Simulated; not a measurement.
# ZrPbO3 (model cell, started as cubic perovskite with Zr in the octahedra): from the cell to its phonons, part 3 of 3

Task: relax ZrPbO3 (model cell, started as cubic perovskite with Zr in the octahedra), then find its harmonic phonons.

DFT PBEsol, scalar-relativistic, plane waves, PAW; PAW set soft_1.

So far. Step 5 (Tight relaxation, k-mesh 12×12×12): The forces vanish by symmetry and the pressure is 0.003 GPa, within the tolerances set. The cell now holds 14.20 Å³/atom. Step 6 (Linear response at the zone centre): Before it was imposed, the acoustic sum rule was missed by 1.2e-4 eV/Å² and the charge sum rule by 0.0027 e. Small misses are needed for a sound result but don't prove that mesh and cutoff are converged. The relaxed cell has a = 4.141 Å (conventional setting).

## (7) Response at finite wavevector

Stability and thermal properties need the whole zone. Linear response on a 2×2×2 q mesh gives force constants as far as a supercell of that size would, and the tensors from the zone-centre run are typed in so that the long-range dipole term is interpolated apart.

File input.yaml:

```yaml
crystal:
  lattice:
    - [4.1411122054, 0.0, 0.0]
    - [0.0, 4.1411122054, 0.0]
    - [0.0, 0.0, 4.1411122054]
  atoms:
    - { symbol: Pb, position: [0.0, 0.0, 0.0] }
    - { symbol: Zr, position: [0.5, 0.5, 0.5] }
    - { symbol: O, position: [0.5, 0.5, 0.0] }
    - { symbol: O, position: [0.5, 0.0, 0.5] }
    - { symbol: O, position: [0.0, 0.5, 0.5] }
kpoints:
  mp_grid: { grid: [12, 12, 12] }
hamiltonian:
  xc: pbesol
  pseudopotentials: { kind: paw, paw: { folder: soft_1 }, xc_functional: pbe }
scf:
  occupations: { method: fixed }
output:
  eigenvalues: true
phonons:
  method: dfpt
  qmesh: [2, 2, 2]
  temperatures: { t_max: 1000, t_step: 50 }
  qpath:
    path:
      - [[0.0, 0.0, 0.0], [0.0, 0.5, 0.0], [0.5, 0.5, 0.0], [0.0, 0.0, 0.0], [0.5, 0.5, 0.5], [0.0, 0.5, 0.0]]
      - [[0.5, 0.5, 0.5], [0.5, 0.5, 0.0]]
    npoints: 10
  non_analytic_term:
    high_frequency_dielectric_tensor: [[6.951, 0.0, 0.0], [0.0, 6.951, 0.0], [0.0, 0.0, 6.951]]
    born_effective_charges:
      - { species: Pb, tensor: [[3.9139, 0.0, 0.0], [0.0, 3.9139, 0.0], [0.0, 0.0, 3.9139]] }
      - { species: Zr, tensor: [[5.9277, 0.0, 0.0], [0.0, 5.9277, 0.0], [0.0, 0.0, 5.9277]] }
      - { species: O, tensor: [[-2.4705, 0.0, 0.0], [0.0, -2.4705, 0.0], [0.0, 0.0, -4.9006]] }
      - { species: O, tensor: [[-2.4705, 0.0, 0.0], [0.0, -4.9006, 0.0], [0.0, 0.0, -2.4705]] }
      - { species: O, tensor: [[-4.9006, 0.0, 0.0], [0.0, -2.4705, 0.0], [0.0, 0.0, -2.4705]] }
    source: "zone-centre run at this cell"
```

Started as:

```console
$ dft run input.yaml --threads 8 --pin off --max-ram 16384MiB --backend cpu --events-out ev --progress --plain --runs-dir out
```

Numbers of over 12 decimals in the logs are rounded to 6 here.

The log of the run:

```text
[...]
Crystal: 5 atoms, lattice volume = 71.015 Å³
Basis set: ecut = 420 eV, 1357 PW (Γ), exchange–correlation on 60×60×60 points (8 copies of the dense FFT grid, shifted against one another)
Bands: 27, of which v1, the nominal top of the filled ones, is band 22 counted from 1 (21 counted from 0)
Symmetry: 48 space group operations
k-points: 84 of 1728
[...]
SCF iter   1: F=—  HF=-17574.414786 eV  |F-HF|=—  |Δ(HF+E_count)|=         —  Δρ=5.49e-2  dr2=3.89e0  ethr=3.10e-3  ⟨swp⟩=4.5  Hψ=8861  notcnv=0  defer=202
[...]
SCF iter  11: F=-17573.071731 eV  HF=-17573.071731 eV  |F-HF|=3.64e-12  |Δ(HF+E_count)|=  7.28e-12  Δρ=2.18e-8  dr2=1.84e-13  ethr=1.00e-12  ⟨swp⟩=11.3  Hψ=12652  notcnv=0
SCF 1 converged in 11 iterations: F = -17573.071731 eV  dr2 = 1.84e-13
[...]
NSCF: frozen V_eff on 84 k-points
[...]
DFPT response loops at q = (0, 0, 0) (fractional): preconditioner auto → none (the input reference at scf.mixing.eps_inf says where Resta's filter doesn't serve); β = 0.50; Broyden in place of MSR1
[...]
SCF converged after 11 iterations
Free energy (F): -17573.071731 eV
[...]
Internal energy: -17573.071731 eV  (E = F + TS)
E sigma→0 (E₀):  -17573.071731 eV
Fermi energy:    9.665048 eV
[...]
--- Band table (eV; the first three rows and the last of 84) ---
  k-point 0: bands = [... 18 lower, 8.6315, 9.2831, 9.2831, 9.2831, 13.3660, 13.3660, 13.3660, 16.1539, ... 1 higher]
  k-point 1: bands = [... 18 lower, 8.6141, 9.0764, 9.2672, 9.2672, 13.3690, 13.5115, 13.5115, 15.7179, ... 1 higher]
  k-point 2: bands = [... 18 lower, 8.5667, 8.6743, 9.2416, 9.2416, 13.3772, 13.8871, 13.8871, 14.8380, ... 1 higher]
  k-point 83: bands = [... 18 lower, 6.1212, 9.6395, 9.6395, 9.6395, 15.3551, 15.3551, 15.3551, 16.9524, ... 1 higher]
--- Phonons (Γ-DFPT): 4 representative perturbations + reference (Σ response iterations 13) ---
  ASR residual: 6.103e-5 → 0.000e0 eV/Å²; symmetrization residual: 2.808e-6 eV/Å²
  ASR residual per site (eV/Å²): 1.45e-6 6.10e-5 1.78e-5 1.78e-5 1.78e-5
[...]
--- Phonons (arbitrary-q DFPT): 4 irreducible q on the 2×2×2 mesh ---
  q = [0.0000, 0.0000, 0.0000] (star 1, of the zone-centre solve; hermiticity 3.60e-7, symmetrization 1.33e-12): -134.27 -134.27 -134.27 0.00 0.00 0.00 70.40 70.40 70.40 153.94 153.94 153.94 548.92 548.92 548.92
  q = [0.0000, 0.0000, -0.5000] (star 3, 9 solved perturbations in 2646 linear systems a pass and spin channel, the states on 343 of 1728 k-point pairs; hermiticity 1.98e-7, symmetrization 1.38e-13): -54.79 -54.79 53.57 53.57 90.47 129.55 139.42 139.42 194.84 194.84 206.18 379.12 543.69 543.69 748.35
[...]
sum rule: each row above includes the acoustic sum rule's correction from the zone centre's row sums; it moved no ω² by more than (0.55 cm⁻¹)²
  mesh force constants: q→R imaginary residual 1.23e-17; ASR residual 6.103e-5 → 0.000e0 eV/Å²; symmetrization residual 1.599e-14 eV/Å²
  interpolated dispersion: 63 rows × 15 modes
  density of states and harmonic sums: on the 16×16×16 q-mesh, interpolated from the force constants of a 2×2×2 supercell (with the dipole–dipole term of supplied tensors)
  largest difference from the sums on the solved wave vectors: F 1.69e-2 eV, S 2.55e-5 and C_V 6.27e-6 eV/K
  zero-point energy: 0.215768 eV/cell   skipped modes (ω ≤ 0): 616, of them read as no rigid motion or as one in doubt: 613 (3.728e0 modes/cell left out, lowest -182.42 cm⁻¹)   left out of the sums: 2.49e-1 of the cell's modes: C_V's classical limit lies that fraction below 3 k_B per atom; for a crystal, a wire or a layer, F and S can be off by more, and a phonons.interpolated_qmesh denser along its periods is the remedy for the sampling
```

Wall time 2.7 min (8 threads of Arm Neoverse V2, shared host); peak memory 1.8 GiB.

This step gave:

| Property | Result |
| --- | --- |
| sum-rule residual before enforcement | 6.10e-5 eV/Å² |
| lowest frequency on the path | -182.4 cm⁻¹ |
| highest frequency on the path or at a solved wavevector | 834.0 cm⁻¹ |
| lowest mode on the q mesh (acoustic modes at Γ apart) | -182.4 cm⁻¹ |

Frequencies (cm⁻¹) solved at each irreducible wavevector; negative means imaginary. Frequencies by wavevector, by row:

| q in reciprocal lattice units | star | mode 1 | mode 2 | mode 3 | mode 4 | mode 13 | mode 14 | mode 15 |
| --- | --- | --- | --- | --- | --- | --- | --- | --- |
| 0 0 0 | 1 | -134.3 | -134.3 | -134.3 | 0 | 548.9 | 548.9 | 548.9 |
| 0 0 -0.5 | 3 | -54.8 | -54.8 | 53.6 | 53.6 | 543.7 | 543.7 | 748.4 |
| 0 -0.5 -0.5 | 3 | -176.8 | -89.6 | -89.6 | -15.8 | 537.2 | 601.8 | 803.6 |
| -0.5 -0.5 -0.5 | 1 | -182.4 | -182.4 | -182.4 | -52 | 591.7 | 591.7 | 834 |

Interpolated from a 2×2×2 q mesh, rough between the solved points, with the LO-TO term (at Γ the limit along the path; where Γ stands inside the path, tables give the limit on arrival). The phonon branches at the labelled points (cm⁻¹):

| point | branch 1 | branch 2 | branch 3 | branch 4 | branch 12 | branch 13 | branch 14 | branch 15 |
| --- | --- | --- | --- | --- | --- | --- | --- | --- |
| Γ | -134 | -134 | 0 | 0 | 323 | 549 | 549 | 684 |
| X | -55 | -55 | 54 | 54 | 379 | 544 | 544 | 748 |
| M | -177 | -90 | -90 | -16 | 352 | 537 | 602 | 804 |
| Γ | -134 | -134 | 0 | 0 | 323 | 549 | 549 | 684 |
| R | -182 | -182 | -182 | -52 | 297 | 592 | 592 | 834 |
| X | -55 | -55 | 54 | 54 | 379 | 544 | 544 | 748 |
| jump to R | -182 | -182 | -182 | -52 | 297 | 592 | 592 | 834 |
| M | -177 | -90 | -90 | -16 | 352 | 537 | 602 | 804 |

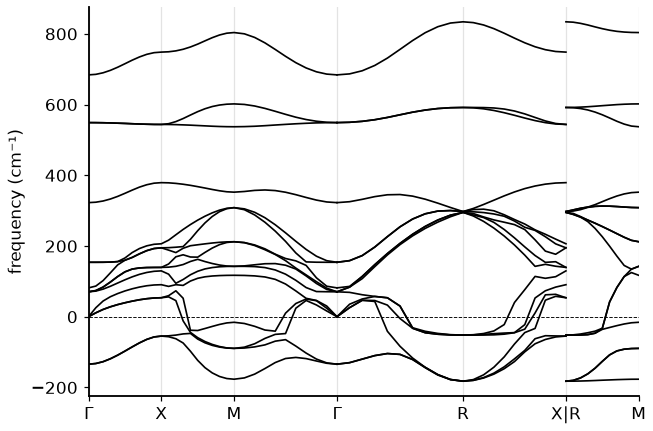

Phonon branches along the path.

The phonon density of states has structure finer than the step of the table below, so its rows give means over 50 cm⁻¹, whole bins alone (the curve runs from -185 to 835 cm⁻¹). Peaks (cm⁻¹: height): -85.0: 0.0340, -45.0: 0.0428, 115.0: 0.0246, 145.0: 0.0372, 215.0: 0.0343, 355.0: 0.0352, 545.0: 0.0514.

Tetrahedra on a 16×16×16 mesh, mean over bins of 10 cm-1. Interpolated from a 2×2×2 q mesh, rough between the solved points. The phonon density of states by wavenumber; means over each step:

| wavenumber (cm⁻¹) | phonon density of states (1/cm⁻¹/cell) |
| --- | --- |
| -150 | 0.0121 |
| -100 | 0.0263 |
| -50 | 0.0299 |
| 0 | 0.00867 |
| 50 | 0.0204 |
| 100 | 0.0222 |
| 150 | 0.0274 |
| 200 | 0.0298 |
| 250 | 0.0276 |
| 300 | 0.0155 |
| 350 | 0.0185 |
| 400 | 6.6e-4 |
| 450 | 0 |
| 500 | 0 |
| 550 | 0.0273 |
| 600 | 0.0127 |
| 650 | 1.3e-5 |
| 700 | 0.00245 |
| 750 | 0.00956 |
| 800 | 0.00773 |

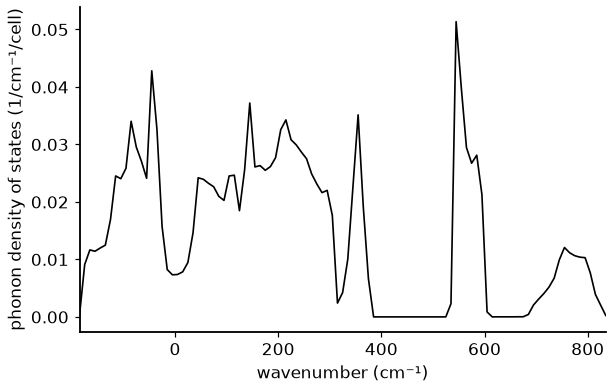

Phonon density of states against wavenumber.

The partial phonon density of states has structure finer than the step of the table below, so its rows give means over 50 cm⁻¹, whole bins alone (the curve runs from -190 to 867 cm⁻¹). Peaks (cm⁻¹: height): O -110.0: 0.0201, 215.6: 0.0191, 355.2: 0.0206, 547.9: 0.0394, 760.6: 0.0111; Pb -43.6: 0.0341, 49.5: 0.0109; Zr 162.4: 0.0151, 242.2: 0.0143, 355.2: 0.00712.

Phonopy on the run's constants, 13x13x13 mesh, Gaussian sigma 7.5 cm-1. Interpolated from a 2×2×2 q mesh, rough between the solved points. The partial phonon density of states by wavenumber; means over each step; values in 1/cm⁻¹/cell:

| wavenumber (cm⁻¹) | O | Pb | Zr |
| --- | --- | --- | --- |
| -150 | 0.0112 | 6.1e-4 | 1.3e-5 |
| -100 | 0.0147 | 0.0109 | 7.8e-5 |
| -50 | 0.00592 | 0.0245 | 2.0e-4 |
| 0 | 0.00145 | 0.00584 | 2.2e-4 |
| 50 | 0.00941 | 0.00955 | 0.00183 |
| 100 | 0.0128 | 0.00404 | 0.00550 |
| 150 | 0.0139 | 0.00163 | 0.0127 |
| 200 | 0.0162 | 0.00103 | 0.0117 |
| 250 | 0.0134 | 9.1e-4 | 0.0133 |
| 300 | 0.00730 | 6.6e-4 | 0.00797 |
| 350 | 0.0129 | 2.4e-4 | 0.00469 |
| 400 | 6.5e-4 | 6.8e-6 | 4.5e-4 |
| 450 | 0 | 0 | 0 |
| 500 | 1.4e-4 | 0 | 6.9e-6 |
| 550 | 0.0261 | 0 | 8.7e-4 |
| 600 | 0.0128 | 0 | 8.5e-5 |
| 650 | 1.3e-5 | 0 | 1.1e-6 |
| 700 | 0.00239 | 1.2e-5 | 1.6e-4 |
| 750 | 0.00919 | 1.8e-5 | 1.8e-4 |
| 800 | 0.00759 | 3.1e-6 | 5.2e-5 |

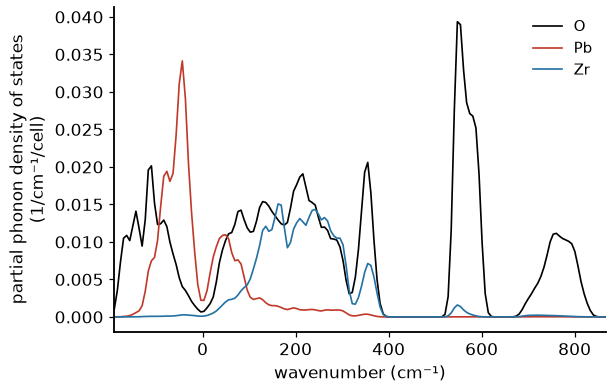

Partial phonon density of states, plotted against wavenumber.

Symmetry leaves 4 wavevectors to solve. The lowest mode among them, the acoustic zeros apart, lies at q = (-0.5, -0.5, -0.5) and is imaginary, 182.4i cm⁻¹, so the energy falls along it.

## (8) Summary of results

```
space group after relaxation (within 0.01 Å)            : Pm-3m
volume per atom                                         : 14.2 Å³
gap on the k-mesh                                       : 2.34 eV
highest optical mode at the zone centre (no LO-TO term) : 549 cm⁻¹
top of the zone-centre spectrum with the field          : 684 cm⁻¹
lowest optical zone-centre mode                         : -134 cm⁻¹
mean high-frequency dielectric constant                 : 6.95
largest Born charge (third of the trace)                : 5.93 e
lowest mode on the q mesh (acoustic modes at Γ apart)   : -182 cm⁻¹
highest frequency on the path or at a solved wavevector : 834 cm⁻¹
imaginary modes on the 2×2×2 q mesh                     : yes
```

Modes are clearly imaginary (beyond 10i cm⁻¹) at 4 of the 4 irreducible wavevectors, most at q = (-0.5, -0.5, -0.5) (182.4i cm⁻¹), so this structure is not a minimum of the energy. Without the field, the optical modes at Γ span -134 to 549 cm⁻¹ (negative means imaginary). The highest mode in this list at Γ, 548.9 cm⁻¹, is mostly motion of O (96 % of the kinetic energy). With the macroscopic field of the longitudinal modes the top of the zone-centre spectrum lies at 684 cm⁻¹, against 549 cm⁻¹ without it. Among the real modes, the strongest infrared line is at 549 cm⁻¹. The q mesh stands for a supercell only 8.3 Å across, so branches between the solved wavevectors are rough. Spin-orbit coupling is left out, which can matter for the heavy elements here. The PAW files were made for PBE and serve the other functionals too. The starting cell was built on a prototype and not taken from a measurement, so the phase need not exist. These are harmonic frequencies at zero temperature: anharmonic shifts, linewidths and thermal expansion are left out.

[Logs are printed without paths, hosts, clocks, repeated set-up lines and the standing remarks that a program may print on its own settings, such as how far it seeks lower states.]

[Hosts, paths, dates, database ids (printed as entryN), source tags and the programs' standing remarks are cut or masked in the printed files.]
